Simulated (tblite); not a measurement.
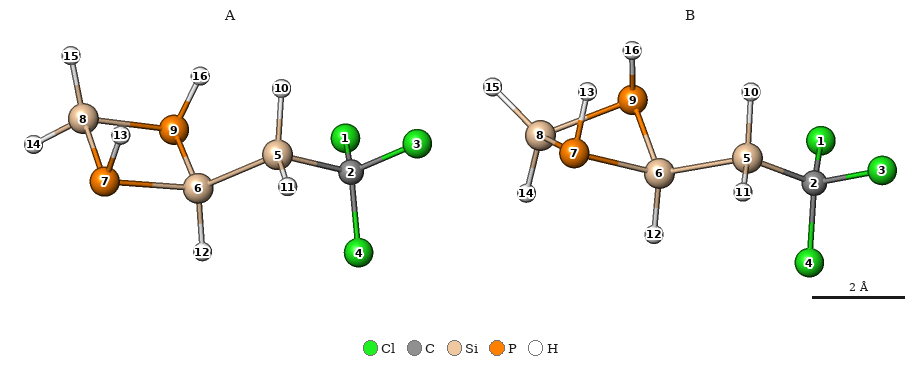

Two geometries of CH7Cl3P2Si3, drawn at one scale. One is the start of a relaxation, the other its converged end. The picture is a ball-and-stick view, seen from a free direction.

The calculation used GFN2-xTB geometry optimisation, gas phase (tblite). 

Which geometry has the lower energy?

Answer. Structure A is the relaxed one. The largest move after the best rigid fit is that of H14, 1.28 Å. By element the largest moves are H 1.28 Å, P 0.81 Å, Cl 0.60 Å, Si 0.39 Å, C 0.27 Å. Near-neighbour distances that change, for instance: C2–Si5 1.846 → 1.939 Å, Si6–P9 2.207 → 2.279 Å, Si6–P7 2.219 → 2.278 Å, Si8–P9 2.210 → 2.268 Å. Among the angles between lasting bonds that change: Si6–Si5–H11 108.5° → 118.3°, P7–Si8–P9 87.8° → 97.1°, C2–Si5–H10 112.3° → 103.3°. Groups turn about Si6–P9 by about 35°, Si8–P9 by about 35°, P7–Si8 by about 35°. After 119 geometry steps the energy has fallen by 0.767 eV. Cost: 3.9 s on 1 thread of Arm Neoverse N1, with other jobs on the host.
